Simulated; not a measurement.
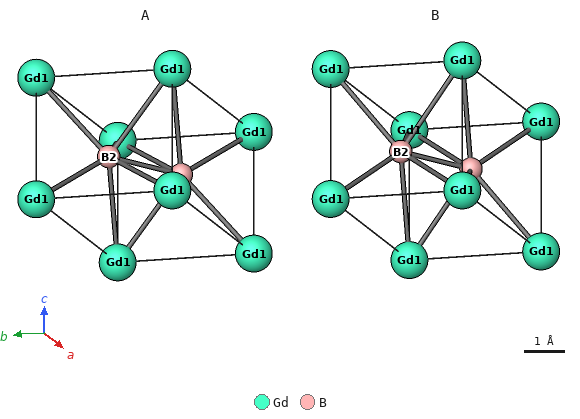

Two geometries of crystalline GdB2 (built on the AlB2 type) (coarse preliminary run), drawn at one scale. One is the start of a relaxation, the other its converged end. A ball-and-stick model of the cell of the calculation, seen from a free direction.

Computed with DFT PBE+U, scalar-relativistic, plane waves, PAW. Settings: plane-wave cutoff 420 eV; k-point mesh 6 × 6 × 6; occupations gaussian; smearing width 0.05 eV; U Gd 6.0 eV; collinear spin; cell relaxed at fixed volume; force threshold 0.04 eV/Å; at most 40 steps.

Which one is relaxed?

Answer. Structure B is the relaxed one. No atom moves by more than 0.005 Å relative to the cell. The drawn cell changes at constant volume: a = b 3.430 → 3.318 Å (−3.3 %), c 3.714 → 3.968 Å (+6.9 %). Near-neighbour distances that change, for instance: Gd–Gd 3.430 → 3.318 Å, B–B 1.980 → 1.916 Å, B–Gd 2.715 → 2.758 Å. The space group stays P6/mmm (No. 191). After 3 accepted moves (5 points after the start) the energy has fallen by 59.3 meV per atom. All forces vanish by symmetry, so only the cell relaxes. Pressure: −0.22 GPa at the start and −1.02 GPa at the end. The SCF was repeated twice at an unchanged geometry on a basis and grid sized afresh for the cell, which shifted the energy by 0.6 meV per atom at most. Cost: 12 s on 4 threads of Intel(R) Xeon(R) Platinum 8175M CPU @ 2.50GHz (Skylake/Cascade Lake), with other jobs on the host, peak memory 0.43 GiB.
